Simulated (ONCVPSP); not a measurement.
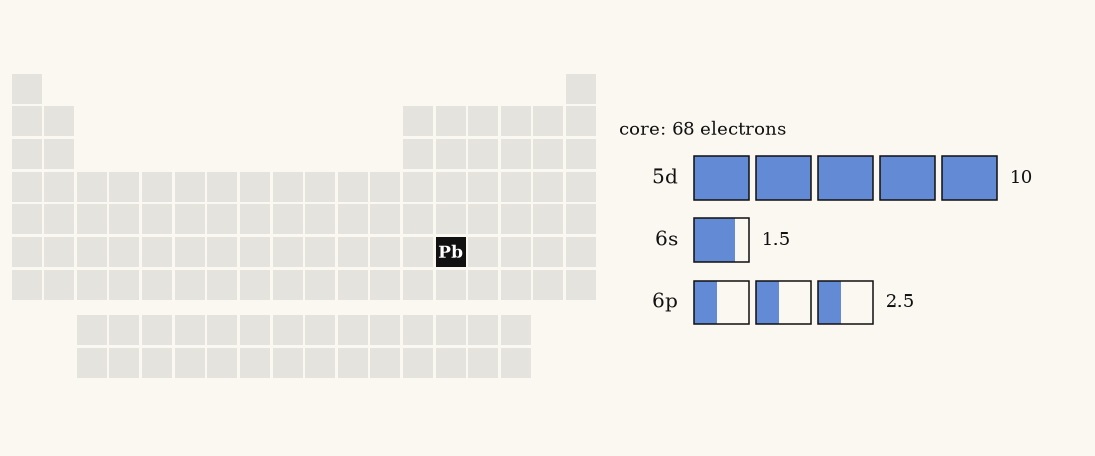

**Figure 1.** Left, the place of lead in the periodic table; right, the valence shells of the reference configuration: a box for each of the 2l + 1 orbitals, shaded by the share of the shell that is filled, with the electron count at the right.

# Pseudopotential generation, with input and output: Pb

- system: lead (Pb, Z = 82), core [Xe] 4f14, reference valence 5d10 6s1.5 6p2.5, valence charge 14.
- method: ONCV potential, PBE, scalar-relativistic, made with ONCVPSP 4.0.1

The input:
```
# ATOM AND REFERENCE CONFIGURATION
# atsym  z   nc   nv     iexc    psfile
  Pb 82.00   12    3        4      upf
#
#   n    l    f
    1    0    2.00
    2    0    2.00
    2    1    6.00
    3    0    2.00
    3    1    6.00
    3    2   10.00
    4    0    2.00
    4    1    6.00
    4    2   10.00
    4    3   14.00
    5    0    2.00
    5    1    6.00
    5    2   10.00
    6    0    1.50
    6    1    2.50
#
# PSEUDOPOTENTIAL AND OPTIMIZATION
# lmax
    2
#
#   l,   rc,      ep,       ncon, nbas, qcut
    0    1.60    0.00    5   10    3.40
    1    2.55    0.00    5    8    2.90
    2    1.95    0.00    3    7    8.10
#
# LOCAL POTENTIAL
# lloc, lpopt,  rc(5),   dvloc0
    4    5    1.20   -1.00
#
# VANDERBILT-KLEINMAN-BYLANDER PROJECTORs
# l, nproj, debl
    0    2    3.50
    1    2    2.10
    2    2    2.60
#
# MODEL CORE CHARGE
# icmod, fcfact, rcfact
    3    2.50    1.70
#
# LOG DERIVATIVE ANALYSIS
# epsh1, epsh2, depsh
   -2.00    5.00    0.02
#
# OUTPUT GRID
# rlmax, drl
    6.00    0.01
#
# TEST CONFIGURATIONS
# ncnf
    4
# nvcnf
#   n    l    f
    3
    5    2   10.00
    6    0    2.00
    6    1    2.00
#
    3
    5    2   10.00
    6    0    2.00
    6    1    1.00
#
    3
    5    2   10.00
    6    0    2.00
    6    1    0.00
#
    3
    5    2   10.00
    6    0    0.00
    6    1    0.00
#
```

Hardware: 1 CPU thread, shared host.

Run as:
```bash
oncvpsp.x < Pb.dat > Pb.out
```

Log (extracts):
```
ONCVPSP  (Optimized Norm-Conservinng Vanderbilt PSeudopotential)
scalar-relativistic version 4.0.1

#   n    l    f        energy (Ha)
    1    0    2.00    -3.2390690E+03
    2    0    2.00    -5.7936255E+02
    2    1    6.00    -4.9685629E+02
    3    0    2.00    -1.3910339E+02
    3    1    6.00    -1.1545200E+02
    3    2   10.00    -9.1358745E+01
    4    0    2.00    -3.1520808E+01
    4    1    6.00    -2.3771814E+01
    4    2   10.00    -1.4810810E+01
    4    3   14.00    -4.9178597E+00
    5    0    2.00    -5.3320430E+00
    5    1    6.00    -3.1884674E+00
    5    2   10.00    -8.1007543E-01
    6    0    1.50    -4.6333855E-01
    6    1    2.50    -1.4213116E-01

Reference configufation results
  iterations    22
  all-electron total energy (Ha)   -2.08817487D+04

Begin loop to  construct optimized pseudo wave functions
and semi-local pseudopoentials for all angular momenta

   Wellstate for l =  0  n =  8
     eigenvalue =   3.0367
     asymptotic potential =   3.5367
     half-point radius =  3.3136

Calculating optimized projector #   1

 for l=   0

    Fraction of norm inside rc  0.171097
    Optimizing pswf for qcut=   3.40 a_B^-1,  ecut=   5.78 Ha

optimize: ERROR ps0norm > uunorm, code will stop
```

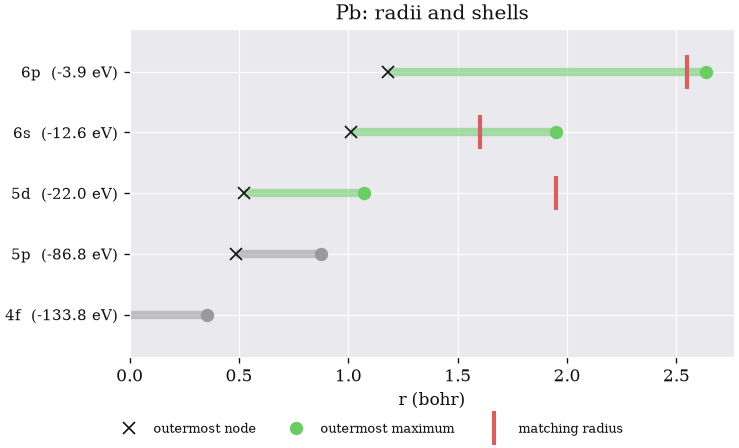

**Figure 2.** Outer shells of the all-electron reference atom: each bar runs from the outermost node (or the nucleus) to the outermost maximum of u(r); the tick is the radius chosen for the pseudo-wave. Shells without a tick have no pseudo-wave of their own. Levels, nodes and maxima are from ld1.x, scalar-relativistic.

- Radii against the shells: 5d: 1.95 bohr, outside the maximum; 6s: 1.60 bohr, between node and maximum; 6p: 2.55 bohr, between node and maximum.

Outcome:

| quantity | value |
| --- | --- |
| outcome | ended with an error |

What went wrong:

The generator stopped with the message “optimize: ERROR ps0norm > uunorm, code will stop”. In words: the continuity conditions at rc already need more norm inside rc than the all-electron wave has, so norm conservation cannot be met. It was at work on the s channel when it stopped.

Timing: the ONCVPSP run behind this lasted 0.42 s of wall time on one thread (processor not recorded).
